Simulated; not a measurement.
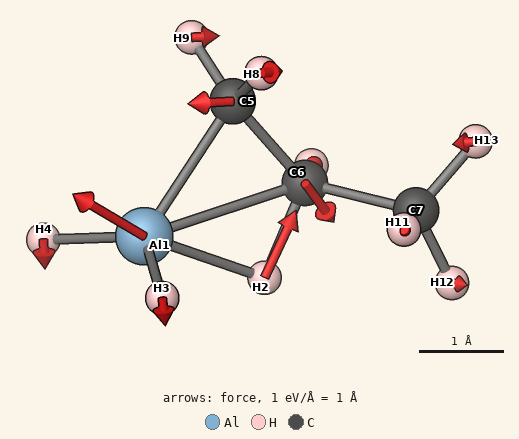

Starting geometry of C₃H₉Al (started from a transition state, displaced along its imaginary mode) with the computed forces as red arrows. Style: ball-and-stick. Shown from a free direction.

Theory: RKS PBE0-D4/def2-TZVP.

Input file:
```yaml
crystal:
  periodic: [false, false, false]
  atoms:
    - {symbol: Al, position_ang: [0.478145, -0.642851, 1.574863]}
    - {symbol: H, position_ang: [-1.021449, -0.500249, 0.563580]}
    - {symbol: H, position_ang: [1.102360, -2.020974, 1.111191]}
    - {symbol: H, position_ang: [0.056823, -0.137580, 3.009384]}
    - {symbol: C, position_ang: [0.877664, 0.799832, 0.335114]}
    - {symbol: C, position_ang: [-0.488981, 0.392756, -0.118656]}
    - {symbol: C, position_ang: [-0.594064, -0.217059, -1.505495]}
    - {symbol: H, position_ang: [1.711617, 0.547605, -0.319826]}
    - {symbol: H, position_ang: [0.979285, 1.758643, 0.836832]}
    - {symbol: H, position_ang: [-1.249916, 1.162794, 0.071255]}
    - {symbol: H, position_ang: [0.166998, -0.995275, -1.625069]}
    - {symbol: H, position_ang: [-1.580529, -0.666555, -1.628622]}
    - {symbol: H, position_ang: [-0.437953, 0.518814, -2.304552]}
basis:
  gaussian: {orbitals: def2-TZVP}
hamiltonian: {xc: pbe0, dispersion: d4}
relax: {f_tol: 0.005, max_steps: 200}
```

Run as
```bash
dft run in.yaml --threads 4 --pin off --events-out ev --progress --plain --max-ram 9574MiB
```

### What follows when this structure is relaxed?

It isn't relaxed: the largest force vector, on Al1, is 1.22 eV/Å. The final displacements have little in common with the starting forces (cosine between the two patterns 0.20). The largest move after the best rigid fit is that of H4, 1.96 Å. By element the largest moves are H 1.96 Å, Al 0.61 Å, C 0.44 Å. Some distances before and after: Al1–H2 1.814 → 3.127 Å, Al1–C6 2.208 → 2.956 Å, H2–C6 1.244 → 1.096 Å, C5–C6 1.496 → 1.528 Å. Bonds break: Al1–H2 (1.81 → 3.13 Å). Among the angles between lasting bonds that change: Al1–C5–C6 78.7° → 115.3°, H3–Al1–H4 130.6° → 119.0°, H8–C5–H9 114.2° → 104.6°. After 37 accepted moves (40 points after the start) the energy has fallen by 56.0 kJ/mol. Largest force component: 1.1 eV/Å at the start, 0.0042 eV/Å at the end. The line search rejected the trial steps at points 4, 11, 23 of the run, counted from 0.

Run time: the PBE0-D4/def2-TZVP run behind this (13 atoms in its input) took 1.9 min (wall time) on 4 threads of Arm Neoverse V1. The host was shared, and the program was a development build.
